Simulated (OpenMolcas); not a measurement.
## Single-point calculation, with input and output: AlSbH₃F (part 1 of 2)

The run: single-point calculation of AlSbH₃F, SMILES [F][AlH][SbH2]. Method and program: HF/ANO-R0, RHF, sfX2C (OpenMolcas 26.06).

The geometry comes from this level: PBE0-D4/def2-TZVP.

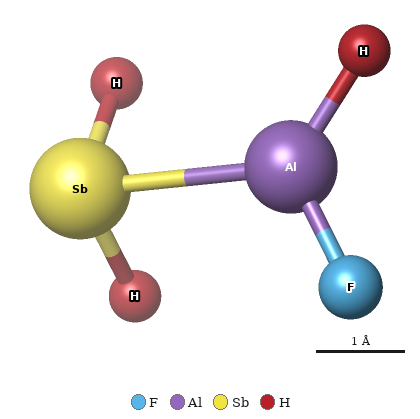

**Figure 1.** The structure as given in the input (ball-and-stick view, seen at a tilt). Sticks mark near contacts. Bond lengths as drawn: Al–F 1.65 Å, Al–H 1.58 Å, Al–Sb 2.64 Å and H–Sb 1.71 Å.

**Input file**
```
&GATEWAY
 COORD=input.xyz
 BASIS=ANO-R0
 GROUP=NoSym

&SEWARD

&SCF
 PRORBITALS=0

&LOCALISATION
 OCCUPIED
 FREEZE
 PIPEK-MEZEY

&LOCALISATION
 FILEORB=$Project.LocOrb
 VIRTUAL
 PIPEK-MEZEY
```

**File input.xyz**
```
6

F     -1.114600    -1.632400     1.262300
Al    -0.336100    -1.039300    -0.069800
Sb     1.279900     1.003700     0.334800
H     -0.594800    -1.800700    -1.431700
H      0.842100     1.592000    -1.209900
H     -0.034400     1.812900     1.068100
```

Run on 1 thread of Arm Neoverse V2, 24 GiB of memory available, shared host.

Launch command:
```bash
export MOLCAS_MEM=1860
pymolcas step1.input > step1.log
```

**Log**
```
--- Start Module: gateway ---

                                              &GATEWAY

                       available to each process: 1.9 GB of memory, 1 thread

++    Symmetry information:
      ---------------------

                    Character Table for C1

                             E
                    a        1  x, y, xy, Rz, z, xz, Ry, yz, Rx, I
--

++    Basis set information:
      ----------------------

      Basis set label: F.ANO-R...2S1P.

      Electronic valence basis set:
      ------------------
      Associated Effective Charge   9.000000 au
      Associated Actual Charge      9.000000 au
      Nuclear Model: Finite nucleus - Gaussian distribution
        Gaussian exponent, Xi/bohr**(-2):  5.35469E+08

      Shell  nPrim  nBasis  Cartesian Spherical Contaminant
         s      13       2        X
         p       8       1        X

      Basis set label: AL.ANO-R...3S2P.

      Electronic valence basis set:
      ------------------
      Associated Effective Charge  13.000000 au
      Associated Actual Charge     13.000000 au
      Nuclear Model: Finite nucleus - Gaussian distribution
        Gaussian exponent, Xi/bohr**(-2):  4.43360E+08

      Shell  nPrim  nBasis  Cartesian Spherical Contaminant
         s      16       3        X
         p      11       2        X

      Basis set label: SB.ANO-R...5S4P2D.

      Electronic valence basis set:
      ------------------
      Associated Effective Charge  51.000000 au
      Associated Actual Charge     51.000000 au
      Nuclear Model: Finite nucleus - Gaussian distribution
        Gaussian exponent, Xi/bohr**(-2):  1.89752E+08

      Shell  nPrim  nBasis  Cartesian Spherical Contaminant
         s      23       5        X
         p      18       4        X
         d      12       2                 X

      Basis set label: H.ANO-R...1S.

      Electronic valence basis set:
      ------------------
      Associated Effective Charge   1.000000 au
      Associated Actual Charge      1.000000 au
      Nuclear Model: Finite nucleus - Gaussian distribution
        Gaussian exponent, Xi/bohr**(-2):  2.12482E+09

      Shell  nPrim  nBasis  Cartesian Spherical Contaminant
         s       7       1        X
--

++    Molecular structure info:
      -------------------------

                    ************************************************
                    **** Cartesian Coordinates / bohr, angstrom ****
                    ************************************************

     Center  Label                x              y              z                     x              y              z
        1      F1              -2.106289      -3.084789       2.385401             -1.114600      -1.632400       1.262300
        2      AL2             -0.635137      -1.963992      -0.131903             -0.336100      -1.039300      -0.069800
        3      SB3              2.418660       1.896718       0.632680              1.279900       1.003700       0.334800
        4      H4              -1.124009      -3.402830      -2.705521             -0.594800      -1.800700      -1.431700
        5      H5               1.591338       3.008444      -2.286380              0.842100       1.592000      -1.209900
        6      H6              -0.065007       3.425884       2.018416             -0.034400       1.812900       1.068100

                    ***************************************
                    *    InterNuclear Distances / bohr    *
                    ***************************************

               1 F1            2 AL2           3 SB3           4 H4            5 H5            6 H6
    1 F1       0.000000
    2 AL2      3.123667        0.000000
    3 SB3      6.954323        4.981501        0.000000
    4 H4       5.194566        2.988772        7.195784        0.000000
    5 H5       8.522058        5.858676        3.231301        6.975186        0.000000
    6 H6       6.833036        5.830926        3.229120        8.370688        4.631307        0.000000

                    *******************************************
                    *    InterNuclear Distances / angstrom    *
                    *******************************************

               1 F1            2 AL2           3 SB3           4 H4            5 H5            6 H6
    1 F1       0.000000
    2 AL2      1.652973        0.000000
    3 SB3      3.680069        2.636097        0.000000
    4 H4       2.748846        1.581590        3.807845        0.000000
    5 H5       4.509679        3.100278        1.709931        3.691110        0.000000
    6 H6       3.615887        3.085593        1.708777        4.429577        2.450782        0.000000
--

            Nuclear Potential Energy            288.59746645 au

--- Stop Module: gateway /rc=_RC_ALL_IS_WELL_ ---

--- Start Module: seward ---

                                              &SEWARD

                       available to each process: 1.9 GB of memory, 1 thread

               SEWARD will generate:
                  Multipole Moment integrals up to order  2
                  Kinetic Energy integrals
                  Nuclear Attraction integrals (finite nuclei - Gaussian type)
                  One-Electron Hamiltonian integrals
                  Velocity integrals
                  Relativistic X2C integrals
                  Orbital angular momentum around (  1.3871   0.7108   0.6784 )
                  Velocity quadrupole around (  1.3871   0.7108   0.6784 )
                  Atomic mean-field integrals
                  Two-Electron Repulsion integrals

                   Integrals are discarded if absolute value <: 1.00E-14
                   Integral cutoff threshold is set to       <: 1.00E-16

            Nuclear Potential Energy            288.59746645 au

      Basis set specifications :
      Symmetry species         a
      Basis functions           44

--- Stop Module: seward /rc=_RC_ALL_IS_WELL_ ---
--- Module seward spent 2 seconds ---

--- Start Module: scf ---

                                                &SCF

                       available to each process: 1.9 GB of memory, 1 thread

++    Input section:
      --------------

      Header of the integral files:

      Cartesian coordinates in angstrom:
      -----------------------------------------------------
      No.  Label        X            Y            Z
      -----------------------------------------------------
       1   F1        -1.11460000  -1.63240000   1.26230000
       2   AL2       -0.33610000  -1.03930000  -0.06980000
       3   SB3        1.27990000   1.00370000   0.33480000
       4   H4        -0.59480000  -1.80070000  -1.43170000
       5   H5         0.84210000   1.59200000  -1.20990000
       6   H6        -0.03440000   1.81290000   1.06810000
      -----------------------------------------------------
      Nuclear repulsion energy =  288.59746645
--

++    Orbital specifications:
      -----------------------

      Symmetry species               1
                                     a
      Frozen orbitals                0
      Occupied orbitals             38
      Secondary orbitals             6
      Deleted orbitals               0
      Total number of orbitals      44
      Number of basis functions     44
--

      Molecular charge                           0.000

++    Optimization specifications:
      ----------------------------

      SCF Algorithm: Conventional
      Minimized density differences are used
      Number of density matrices in core                 5
      Maximum number of NDDO SCF iterations            400
      Maximum number of HF SCF iterations              400
      Threshold for SCF energy change             1.00E-09
      Threshold for density matrix                1.00E-04
      Threshold for Fock matrix                   1.50E-04
      Threshold for linear dependence             1.00E-09
      Threshold at which DIIS is turned on        1.50E-01
      Maximum depth in the DIIS procedure                5
      Maximum depth in the BFGS Hessian update          30
      Threshold at which QNR/C2DIIS is turned on  7.50E-02
      Threshold for Norm(delta) (QNR/C2DIIS)      1.00E-03
      All orbitals punched on: SCFORB
--

      Input vectors read from INPORB
      Orbital file label: *Guess orbitals

++ Convergence information
                                   SCF        iterations: Energy and convergence statistics

Iter     Tot. SCF        One-elec.       Two-elec.     Energy      Max Dij or  Max Fij      DNorm      TNorm      AccCon     Time
         Energy          Energy          Energy        Change      Delta Norm                                                in Sec.

 The total and one-electron energies are shifted by a value of      6000. a.u.

   1  -821.006138850 -3952.987640286  2843.384034989   0.00E+00    5.81E-01*   1.20E-01*    1.22E+01   5.79E+02   None         0.
   2  -821.195271032 -3949.929752272  2840.137014793  -1.89E-01*   3.92E-01*   1.23E-01*    3.41E+00   5.79E+02   EDIIS        0.
   3  -821.262221615 -3951.031854139  2841.172166077  -6.70E-02*   1.40E-01*   4.24E-02*    1.01E+00   5.79E+02   EDIIS        0.
   4  -821.277202499 -3950.746171888  2840.871502942  -1.50E-02*   1.90E-02*   1.94E-02*    2.25E-01   5.79E+02   c2DIIS       0.
   5  -821.283354012 -3950.898302812  2841.017482353  -6.15E-03*   9.07E-03*   3.56E-03*    2.96E-02   5.79E+02   QNRc2DIIS    0.
   6  -821.283502375 -3950.882062426  2841.001093603  -1.48E-04*   9.93E-03*   1.88E-03*    1.47E-02   5.79E+02   QNRc2DIIS    0.
   7  -821.283553080 -3950.886365629  2841.005346102  -5.07E-05*   1.25E-03*   4.33E-04*    5.94E-03   5.79E+02   QNRc2DIIS    0.
   8  -821.283555975 -3950.887045932  2841.006023510  -2.89E-06*   9.73E-04    1.21E-04     1.35E-03   5.79E+02   QNRc2DIIS    0.
   9  -821.283556563 -3950.888188397  2841.007165387  -5.88E-07*   1.03E-04    1.41E-05     5.91E-04   5.79E+02   QNRc2DIIS    0.
  10  -821.283556571 -3950.888739595  2841.007716577  -8.00E-09*   1.66E-05    2.58E-06     1.82E-04   5.79E+02   QNRc2DIIS    0.
  11  -821.283556571 -3950.888656408  2841.007633390  -2.41E-10    3.62E-06    7.77E-07     5.20E-05   5.79E+02   QNRc2DIIS    0.

       Convergence after  11 Iterations
--

 *****************************************************************************************************************************
 *                                             SCF/KS-DFT Program, Final results                                             *
 *                                                       Final Results                                                       *
 *****************************************************************************************************************************

::    Total SCF energy                              -6821.2835565709
      One-electron energy                           -9950.8886564077
      Two-electron energy                            2841.0076333896
      Nuclear repulsion energy                        288.5974664472
      Kinetic energy (interpolated)                  7806.9281752573
      Virial theorem                                    0.8737474463
      Total spin, S(S+1)                                0.0000000000
      Total spin, S                                     0.0000000000
      Max non-diagonal density matrix element           0.0000025714
      Max non-diagonal Fock matrix element              0.0000002331

      No orbitals printed

++    Molecular charges:
      ------------------

      Mulliken charges per centre
      ---------------------------

                F1      AL2     SB3     H4      H5      H6
      Total    9.3554 12.0538 50.8873  1.4073  1.1379  1.1583

      N-E     -0.3554  0.9462  0.1127 -0.4073 -0.1379 -0.1583

      Total electronic charge=   76.000000

      Total            charge=   -0.000000
--

++    Static properties:
      ------------------

      LoProp Charges per center

                   F1       AL2      SB3      H4       H5       H6
      Nuclear      9.0000  13.0000  51.0000   1.0000   1.0000   1.0000
      Electronic  -9.2645 -12.4043 -50.8595  -1.2534  -1.1042  -1.1140

      Total       -0.2645   0.5957   0.1405  -0.2534  -0.1042  -0.1140
--
```

Timing: the OpenMolcas run behind this (6 atoms in its input) needed 4.2 s (wall time) on one thread of Arm Neoverse V2. The machine was shared, so the time is rough.
